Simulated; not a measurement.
**SnH3ClO2: molecular dynamics (part 1 of 2)**

System: SnH3ClO2.
Method: RKS PBE-D4/def2-SVP.

It belongs to a series of runs on one base structure; here: dynamics from the start. Figures and captions count atoms from 1; the log counts them from 0 in places.

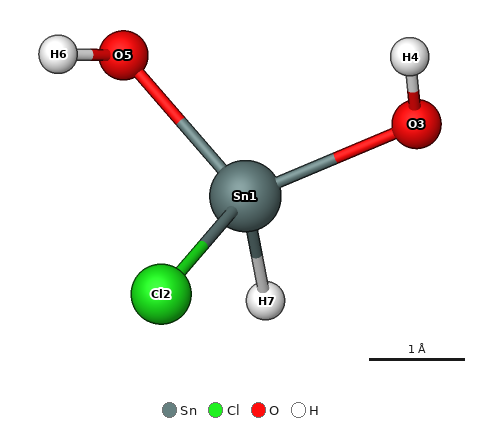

*The starting structure (ball-and-stick view, seen on its broad side; atoms are numbered from 1 in the order of the input). Sticks mark near contacts.*

Bond lengths as drawn: Cl–Sn 2.38 Å, H–O 0.98 Å, H–Sn 1.71 Å and O–Sn 1.99 to 2.00 Å.

## Results in brief

| quantity | value |
| --- | --- |
| outcome | finished |
| mean temperature over the second half | 958 K |
| trajectory | 150 steps, 37.5 fs |
| ensemble | nvt_langevin |
| temperature in the input | 1500.0 K |
| time step | 0.25 fs |
| potential energy (last step) | −22481.1637 eV |
| mean-field energy (last step) | −22481.0204 eV |
| largest force (length of the vector) (last step) | 3.815 eV/Å |
| hardware | 1 thread of Arm Neoverse N1, 24 GiB of memory available, shared host |
| wall time | 10 min |
| peak memory | 0.12 GiB |

## Notes

So short a trajectory is not equilibrated. The logged temperature at the start can lie below the typed one, since it is counted over all degrees of freedom. The temperature stays far from the 1500 K of the thermostat over the second half: the run isn't equilibrated.

## Input file
```yaml
crystal:
  periodic: [false, false, false]
  atoms:
    - { symbol: Sn, position_ang: [-0.180044, -0.384712, -0.163912] }
    - { symbol: Cl, position_ang: [-0.25708, -0.040024, 2.185508] }
    - { symbol: O, position_ang: [1.710247, -0.601926, -0.758488] }
    - { symbol: H, position_ang: [2.211527, 0.220704, -0.592252] }
    - { symbol: O, position_ang: [-0.942102, 1.296995, -0.935912] }
    - { symbol: H, position_ang: [-1.147781, 1.909325, -0.200933] }
    - { symbol: H, position_ang: [-1.005567, -1.804263, -0.65321] }
basis:
  gaussian: { orbitals: def2-SVP }
hamiltonian:
  xc: pbe
  dispersion: d4
md:
  timestep: 0.25
  n_steps: 150
  ensemble: nvt_langevin
  temperature: 1500.0
  initial_velocities: maxwell_boltzmann
  seed: 438168
  friction: 0.02
```

Command:
```bash
dft run input.yaml --threads 1 --pin off --max-ram 2048MiB --backend cpu --events-out ev --progress --plain --runs-dir out
```

## Log
```
Engine: dft, aarch64-unknown-linux-gnu
Functional definition: PBE
  parameter kappa = 0.804
  parameter beta = 0.06672455060314922
  exchange = pbe_x(kappa = kappa, mu = beta*pi^2/3)
  correlation = pbe_c(beta = beta)
946 factors; their error is unknown
mean field evaluation 1: about -22469.9386 eV, gradient 8.0e1 eV
mean field evaluation 2: about -22338.1624 eV, gradient 2.3e2 eV
mean field evaluation 4: about -22480.7146 eV, gradient 2.1e1 eV
mean field evaluation 8: about -22481.8422 eV, gradient 1.5e-1 eV
mean field evaluation 16: about -22481.8172 eV, gradient 1.2e-4 eV
mean field -22481.81724462 eV, -826.1915450167 hartree, gradient 2.0e-5 eV, S^2 0.000000; 0 other end points of the search recorded, 0 dependent functions left out
the calculation of the forces begins
reference -22481.81728244 eV, -826.1915464065 hartree; 29, 29 occupied and 58, 58 virtual orbitals, 946 factors
md step     0: t =     0.00 fs  T =  1285.7 K  F+E_penalty+E_count = -22481.96630357 eV  E_kin = 1.163340 eV  (27 SCF iters)
these checks for a lower state are left out or cut short: starts, cluster_reference, orbital_swaps, neighbouring_geometries, increment
946 factors; their error is unknown
mean field -22481.81174661 eV, -826.1913429686 hartree, gradient 4.8e-6 eV, S^2 0.000000; 0 other end points of the search recorded, 0 dependent functions left out
the calculation of the forces begins
reference -22481.81178450 eV, -826.1913443609 hartree; 29, 29 occupied and 58, 58 virtual orbitals, 946 factors
md step     1: t =     0.25 fs  T =  1217.8 K  F+E_penalty+E_count = -22481.96088423 eV  E_kin = 1.101857 eV  (28 SCF iters)
[... from here on the SCF iterations and repeated set-up lines of each step are left out, up to the last step ...]
md step     2: t =     0.50 fs  T =  1119.5 K  F+E_penalty+E_count = -22481.94482292 eV  E_kin = 1.012921 eV  (29 SCF iters)
md step     3: t =     0.75 fs  T =  1117.2 K  F+E_penalty+E_count = -22481.91958682 eV  E_kin = 1.010834 eV  (29 SCF iters)
md step     4: t =     1.00 fs  T =  1185.1 K  F+E_penalty+E_count = -22481.88877354 eV  E_kin = 1.072307 eV  (29 SCF iters)
md step     5: t =     1.25 fs  T =  1156.8 K  F+E_penalty+E_count = -22481.85472217 eV  E_kin = 1.046651 eV  (29 SCF iters)
md step     6: t =     1.50 fs  T =  1178.9 K  F+E_penalty+E_count = -22481.81860711 eV  E_kin = 1.066685 eV  (28 SCF iters)
md step     7: t =     1.75 fs  T =  1232.5 K  F+E_penalty+E_count = -22481.78258245 eV  E_kin = 1.115179 eV  (29 SCF iters)
md step     8: t =     2.00 fs  T =  1153.9 K  F+E_penalty+E_count = -22481.74949345 eV  E_kin = 1.044068 eV  (29 SCF iters)
md step     9: t =     2.25 fs  T =  1088.1 K  F+E_penalty+E_count = -22481.72384349 eV  E_kin = 0.984535 eV  (29 SCF iters)
md step    10: t =     2.50 fs  T =  1004.0 K  F+E_penalty+E_count = -22481.70676377 eV  E_kin = 0.908451 eV  (29 SCF iters)
md step    11: t =     2.75 fs  T =  1063.7 K  F+E_penalty+E_count = -22481.69592852 eV  E_kin = 0.962457 eV  (29 SCF iters)
md step    12: t =     3.00 fs  T =  1113.6 K  F+E_penalty+E_count = -22481.68900508 eV  E_kin = 1.007581 eV  (29 SCF iters)
md step    13: t =     3.25 fs  T =   999.9 K  F+E_penalty+E_count = -22481.68674182 eV  E_kin = 0.904720 eV  (29 SCF iters)
md step    14: t =     3.50 fs  T =   957.4 K  F+E_penalty+E_count = -22481.69084520 eV  E_kin = 0.866252 eV  (29 SCF iters)
md step    15: t =     3.75 fs  T =   928.4 K  F+E_penalty+E_count = -22481.69862565 eV  E_kin = 0.840031 eV  (29 SCF iters)
md step    16: t =     4.00 fs  T =   910.2 K  F+E_penalty+E_count = -22481.70979516 eV  E_kin = 0.823609 eV  (29 SCF iters)
md step    17: t =     4.25 fs  T =   960.8 K  F+E_penalty+E_count = -22481.72574656 eV  E_kin = 0.869309 eV  (29 SCF iters)
md step    18: t =     4.50 fs  T =  1023.1 K  F+E_penalty+E_count = -22481.74357404 eV  E_kin = 0.925703 eV  (28 SCF iters)
md step    19: t =     4.75 fs  T =   996.6 K  F+E_penalty+E_count = -22481.75868442 eV  E_kin = 0.901773 eV  (29 SCF iters)
md step    20: t =     5.00 fs  T =   962.1 K  F+E_penalty+E_count = -22481.76913363 eV  E_kin = 0.870498 eV  (29 SCF iters)
md step    21: t =     5.25 fs  T =   994.0 K  F+E_penalty+E_count = -22481.77245915 eV  E_kin = 0.899411 eV  (29 SCF iters)
md step    22: t =     5.50 fs  T =   941.0 K  F+E_penalty+E_count = -22481.76882492 eV  E_kin = 0.851439 eV  (29 SCF iters)
md step    23: t =     5.75 fs  T =   845.9 K  F+E_penalty+E_count = -22481.75863277 eV  E_kin = 0.765418 eV  (29 SCF iters)
md step    24: t =     6.00 fs  T =   851.3 K  F+E_penalty+E_count = -22481.74161812 eV  E_kin = 0.770235 eV  (29 SCF iters)
md step    25: t =     6.25 fs  T =   769.4 K  F+E_penalty+E_count = -22481.71851626 eV  E_kin = 0.696178 eV  (29 SCF iters)
md step    26: t =     6.50 fs  T =   797.5 K  F+E_penalty+E_count = -22481.69013716 eV  E_kin = 0.721574 eV  (29 SCF iters)
md step    27: t =     6.75 fs  T =   757.6 K  F+E_penalty+E_count = -22481.65750009 eV  E_kin = 0.685525 eV  (29 SCF iters)
md step    28: t =     7.00 fs  T =   704.4 K  F+E_penalty+E_count = -22481.62205146 eV  E_kin = 0.637313 eV  (29 SCF iters)
md step    29: t =     7.25 fs  T =   677.2 K  F+E_penalty+E_count = -22481.58762096 eV  E_kin = 0.612747 eV  (29 SCF iters)
md step    30: t =     7.50 fs  T =   651.7 K  F+E_penalty+E_count = -22481.56079681 eV  E_kin = 0.589715 eV  (29 SCF iters)
md step    31: t =     7.75 fs  T =   719.6 K  F+E_penalty+E_count = -22481.54610618 eV  E_kin = 0.651147 eV  (29 SCF iters)
md step    32: t =     8.00 fs  T =   708.9 K  F+E_penalty+E_count = -22481.54312272 eV  E_kin = 0.641384 eV  (29 SCF iters)
md step    33: t =     8.25 fs  T =   653.8 K  F+E_penalty+E_count = -22481.54768699 eV  E_kin = 0.591569 eV  (29 SCF iters)
md step    34: t =     8.50 fs  T =   681.9 K  F+E_penalty+E_count = -22481.55867905 eV  E_kin = 0.616983 eV  (29 SCF iters)
md step    35: t =     8.75 fs  T =   649.4 K  F+E_penalty+E_count = -22481.57551533 eV  E_kin = 0.587621 eV  (29 SCF iters)
md step    36: t =     9.00 fs  T =   682.8 K  F+E_penalty+E_count = -22481.59539304 eV  E_kin = 0.617778 eV  (28 SCF iters)
md step    37: t =     9.25 fs  T =   730.6 K  F+E_penalty+E_count = -22481.61584299 eV  E_kin = 0.661106 eV  (29 SCF iters)
md step    38: t =     9.50 fs  T =   737.1 K  F+E_penalty+E_count = -22481.63071449 eV  E_kin = 0.666967 eV  (28 SCF iters)
md step    39: t =     9.75 fs  T =   753.6 K  F+E_penalty+E_count = -22481.63829228 eV  E_kin = 0.681912 eV  (29 SCF iters)
md step    40: t =    10.00 fs  T =   739.6 K  F+E_penalty+E_count = -22481.63924827 eV  E_kin = 0.669198 eV  (29 SCF iters)
md step    41: t =    10.25 fs  T =   745.9 K  F+E_penalty+E_count = -22481.63408461 eV  E_kin = 0.674885 eV  (29 SCF iters)
md step    42: t =    10.50 fs  T =   854.5 K  F+E_penalty+E_count = -22481.62238719 eV  E_kin = 0.773189 eV  (29 SCF iters)
md step    43: t =    10.75 fs  T =   864.3 K  F+E_penalty+E_count = -22481.60317475 eV  E_kin = 0.782023 eV  (29 SCF iters)
md step    44: t =    11.00 fs  T =   839.7 K  F+E_penalty+E_count = -22481.57463225 eV  E_kin = 0.759820 eV  (27 SCF iters)
md step    45: t =    11.25 fs  T =   845.4 K  F+E_penalty+E_count = -22481.53854860 eV  E_kin = 0.764910 eV  (27 SCF iters)
md step    46: t =    11.50 fs  T =   761.9 K  F+E_penalty+E_count = -22481.50063855 eV  E_kin = 0.689404 eV  (27 SCF iters)
md step    47: t =    11.75 fs  T =   666.4 K  F+E_penalty+E_count = -22481.46610433 eV  E_kin = 0.602963 eV  (27 SCF iters)
md step    48: t =    12.00 fs  T =   615.8 K  F+E_penalty+E_count = -22481.43544000 eV  E_kin = 0.557199 eV  (28 SCF iters)
md step    49: t =    12.25 fs  T =   616.5 K  F+E_penalty+E_count = -22481.40629521 eV  E_kin = 0.557816 eV  (28 SCF iters)
md step    50: t =    12.50 fs  T =   617.6 K  F+E_penalty+E_count = -22481.38017970 eV  E_kin = 0.558794 eV  (28 SCF iters)
md step    51: t =    12.75 fs  T =   672.7 K  F+E_penalty+E_count = -22481.36227208 eV  E_kin = 0.608677 eV  (28 SCF iters)
md step    52: t =    13.00 fs  T =   620.3 K  F+E_penalty+E_count = -22481.35287322 eV  E_kin = 0.561299 eV  (27 SCF iters)
md step    53: t =    13.25 fs  T =   620.0 K  F+E_penalty+E_count = -22481.35103703 eV  E_kin = 0.561025 eV  (27 SCF iters)
md step    54: t =    13.50 fs  T =   627.4 K  F+E_penalty+E_count = -22481.36049892 eV  E_kin = 0.567722 eV  (27 SCF iters)
md step    55: t =    13.75 fs  T =   734.5 K  F+E_penalty+E_count = -22481.38291910 eV  E_kin = 0.664582 eV  (27 SCF iters)
md step    56: t =    14.00 fs  T =   826.9 K  F+E_penalty+E_count = -22481.41863790 eV  E_kin = 0.748161 eV  (27 SCF iters)
md step    57: t =    14.25 fs  T =   884.4 K  F+E_penalty+E_count = -22481.46396404 eV  E_kin = 0.800182 eV  (27 SCF iters)
md step    58: t =    14.50 fs  T =   941.3 K  F+E_penalty+E_count = -22481.50996173 eV  E_kin = 0.851673 eV  (27 SCF iters)
md step    59: t =    14.75 fs  T =  1041.8 K  F+E_penalty+E_count = -22481.55129571 eV  E_kin = 0.942675 eV  (28 SCF iters)
md step    60: t =    15.00 fs  T =  1116.0 K  F+E_penalty+E_count = -22481.58451060 eV  E_kin = 1.009785 eV  (27 SCF iters)
md step    61: t =    15.25 fs  T =  1113.2 K  F+E_penalty+E_count = -22481.60466159 eV  E_kin = 1.007219 eV  (29 SCF iters)
md step    62: t =    15.50 fs  T =  1117.4 K  F+E_penalty+E_count = -22481.61126468 eV  E_kin = 1.011058 eV  (28 SCF iters)
md step    63: t =    15.75 fs  T =  1137.9 K  F+E_penalty+E_count = -22481.60245725 eV  E_kin = 1.029565 eV  (28 SCF iters)
md step    64: t =    16.00 fs  T =  1004.4 K  F+E_penalty+E_count = -22481.57943596 eV  E_kin = 0.908796 eV  (28 SCF iters)
md step    65: t =    16.25 fs  T =   932.6 K  F+E_penalty+E_count = -22481.54544464 eV  E_kin = 0.843801 eV  (29 SCF iters)
md step    66: t =    16.50 fs  T =   934.3 K  F+E_penalty+E_count = -22481.50183796 eV  E_kin = 0.845354 eV  (29 SCF iters)
md step    67: t =    16.75 fs  T =   901.1 K  F+E_penalty+E_count = -22481.45890331 eV  E_kin = 0.815291 eV  (29 SCF iters)
md step    68: t =    17.00 fs  T =   869.5 K  F+E_penalty+E_count = -22481.42645835 eV  E_kin = 0.786730 eV  (29 SCF iters)
md step    69: t =    17.25 fs  T =   822.3 K  F+E_penalty+E_count = -22481.40034277 eV  E_kin = 0.744056 eV  (29 SCF iters)
md step    70: t =    17.50 fs  T =   827.3 K  F+E_penalty+E_count = -22481.38680655 eV  E_kin = 0.748544 eV  (29 SCF iters)
md step    71: t =    17.75 fs  T =   794.1 K  F+E_penalty+E_count = -22481.39876440 eV  E_kin = 0.718488 eV  (29 SCF iters)
md step    72: t =    18.00 fs  T =   833.9 K  F+E_penalty+E_count = -22481.43231214 eV  E_kin = 0.754569 eV  (29 SCF iters)
md step    73: t =    18.25 fs  T =   854.3 K  F+E_penalty+E_count = -22481.47650435 eV  E_kin = 0.773000 eV  (29 SCF iters)
md step    74: t =    18.50 fs  T =   926.2 K  F+E_penalty+E_count = -22481.52395264 eV  E_kin = 0.838058 eV  (29 SCF iters)
md step    75: t =    18.75 fs  T =   956.8 K  F+E_penalty+E_count = -22481.56778076 eV  E_kin = 0.865716 eV  (29 SCF iters)
md step    76: t =    19.00 fs  T =   889.2 K  F+E_penalty+E_count = -22481.59919526 eV  E_kin = 0.804574 eV  (29 SCF iters)
md step    77: t =    19.25 fs  T =   918.3 K  F+E_penalty+E_count = -22481.61549959 eV  E_kin = 0.830941 eV  (29 SCF iters)
md step    78: t =    19.50 fs  T =   924.4 K  F+E_penalty+E_count = -22481.61603508 eV  E_kin = 0.836429 eV  (29 SCF iters)
md step    79: t =    19.75 fs  T =   965.3 K  F+E_penalty+E_count = -22481.60168221 eV  E_kin = 0.873409 eV  (28 SCF iters)
md step    80: t =    20.00 fs  T =  1008.9 K  F+E_penalty+E_count = -22481.57441310 eV  E_kin = 0.912856 eV  (29 SCF iters)
md step    81: t =    20.25 fs  T =   988.8 K  F+E_penalty+E_count = -22481.53813132 eV  E_kin = 0.894724 eV  (29 SCF iters)
md step    82: t =    20.50 fs  T =   874.7 K  F+E_penalty+E_count = -22481.49526036 eV  E_kin = 0.791435 eV  (29 SCF iters)
md step    83: t =    20.75 fs  T =   837.8 K  F+E_penalty+E_count = -22481.44827569 eV  E_kin = 0.758066 eV  (29 SCF iters)
md step    84: t =    21.00 fs  T =   824.1 K  F+E_penalty+E_count = -22481.39883743 eV  E_kin = 0.745638 eV  (29 SCF iters)
md step    85: t =    21.25 fs  T =   797.6 K  F+E_penalty+E_count = -22481.34769653 eV  E_kin = 0.721677 eV  (29 SCF iters)
md step    86: t =    21.50 fs  T =   696.4 K  F+E_penalty+E_count = -22481.30035168 eV  E_kin = 0.630145 eV  (29 SCF iters)
md step    87: t =    21.75 fs  T =   565.0 K  F+E_penalty+E_count = -22481.26349382 eV  E_kin = 0.511250 eV  (30 SCF iters)
md step    88: t =    22.00 fs  T =   526.1 K  F+E_penalty+E_count = -22481.23795627 eV  E_kin = 0.475987 eV  (30 SCF iters)
md step    89: t =    22.25 fs  T =   466.9 K  F+E_penalty+E_count = -22481.22322911 eV  E_kin = 0.422465 eV  (30 SCF iters)
md step    90: t =    22.50 fs  T =   588.2 K  F+E_penalty+E_count = -22481.22155036 eV  E_kin = 0.532233 eV  (30 SCF iters)
md step    91: t =    22.75 fs  T =   635.1 K  F+E_penalty+E_count = -22481.23002955 eV  E_kin = 0.574682 eV  (30 SCF iters)
md step    92: t =    23.00 fs  T =   653.1 K  F+E_penalty+E_count = -22481.24646885 eV  E_kin = 0.590960 eV  (29 SCF iters)
md step    93: t =    23.25 fs  T =   698.5 K  F+E_penalty+E_count = -22481.27558300 eV  E_kin = 0.632053 eV  (29 SCF iters)
md step    94: t =    23.50 fs  T =   776.8 K  F+E_penalty+E_count = -22481.31849079 eV  E_kin = 0.702884 eV  (29 SCF iters)
md step    95: t =    23.75 fs  T =   848.2 K  F+E_penalty+E_count = -22481.37065276 eV  E_kin = 0.767454 eV  (27 SCF iters)
md step    96: t =    24.00 fs  T =   879.4 K  F+E_penalty+E_count = -22481.42854347 eV  E_kin = 0.795694 eV  (27 SCF iters)
md step    97: t =    24.25 fs  T =   967.0 K  F+E_penalty+E_count = -22481.48883640 eV  E_kin = 0.874937 eV  (29 SCF iters)
md step    98: t =    24.50 fs  T =  1107.6 K  F+E_penalty+E_count = -22481.54853861 eV  E_kin = 1.002183 eV  (29 SCF iters)
md step    99: t =    24.75 fs  T =  1209.3 K  F+E_penalty+E_count = -22481.60255369 eV  E_kin = 1.094231 eV  (28 SCF iters)
md step   100: t =    25.00 fs  T =  1306.0 K  F+E_penalty+E_count = -22481.64408966 eV  E_kin = 1.181740 eV  (29 SCF iters)
md step   101: t =    25.25 fs  T =  1391.8 K  F+E_penalty+E_count = -22481.66884381 eV  E_kin = 1.259319 eV  (29 SCF iters)
md step   102: t =    25.50 fs  T =  1313.2 K  F+E_penalty+E_count = -22481.67143789 eV  E_kin = 1.188209 eV  (29 SCF iters)
md step   103: t =    25.75 fs  T =  1208.4 K  F+E_penalty+E_count = -22481.65131083 eV  E_kin = 1.093390 eV  (29 SCF iters)
md step   104: t =    26.00 fs  T =  1128.3 K  F+E_penalty+E_count = -22481.61395145 eV  E_kin = 1.020902 eV  (28 SCF iters)
md step   105: t =    26.25 fs  T =  1102.7 K  F+E_penalty+E_count = -22481.56490562 eV  E_kin = 0.997712 eV  (29 SCF iters)
md step   106: t =    26.50 fs  T =  1088.6 K  F+E_penalty+E_count = -22481.51290081 eV  E_kin = 0.985022 eV  (29 SCF iters)
md step   107: t =    26.75 fs  T =  1041.7 K  F+E_penalty+E_count = -22481.47095512 eV  E_kin = 0.942593 eV  (29 SCF iters)
md step   108: t =    27.00 fs  T =  1006.1 K  F+E_penalty+E_count = -22481.44505976 eV  E_kin = 0.910338 eV  (29 SCF iters)
md step   109: t =    27.25 fs  T =  1069.3 K  F+E_penalty+E_count = -22481.43628483 eV  E_kin = 0.967519 eV  (29 SCF iters)
md step   110: t =    27.50 fs  T =  1006.0 K  F+E_penalty+E_count = -22481.45233689 eV  E_kin = 0.910250 eV  (29 SCF iters)
md step   111: t =    27.75 fs  T =   943.5 K  F+E_penalty+E_count = -22481.48870552 eV  E_kin = 0.853738 eV  (29 SCF iters)
md step   112: t =    28.00 fs  T =  1015.4 K  F+E_penalty+E_count = -22481.53602266 eV  E_kin = 0.918784 eV  (29 SCF iters)
md step   113: t =    28.25 fs  T =  1070.1 K  F+E_penalty+E_count = -22481.58409246 eV  E_kin = 0.968218 eV  (29 SCF iters)
md step   114: t =    28.50 fs  T =  1088.3 K  F+E_penalty+E_count = -22481.61915921 eV  E_kin = 0.984761 eV  (29 SCF iters)
md step   115: t =    28.75 fs  T =  1109.0 K  F+E_penalty+E_count = -22481.63848984 eV  E_kin = 1.003408 eV  (29 SCF iters)
md step   116: t =    29.00 fs  T =  1157.7 K  F+E_penalty+E_count = -22481.64101646 eV  E_kin = 1.047539 eV  (29 SCF iters)
```
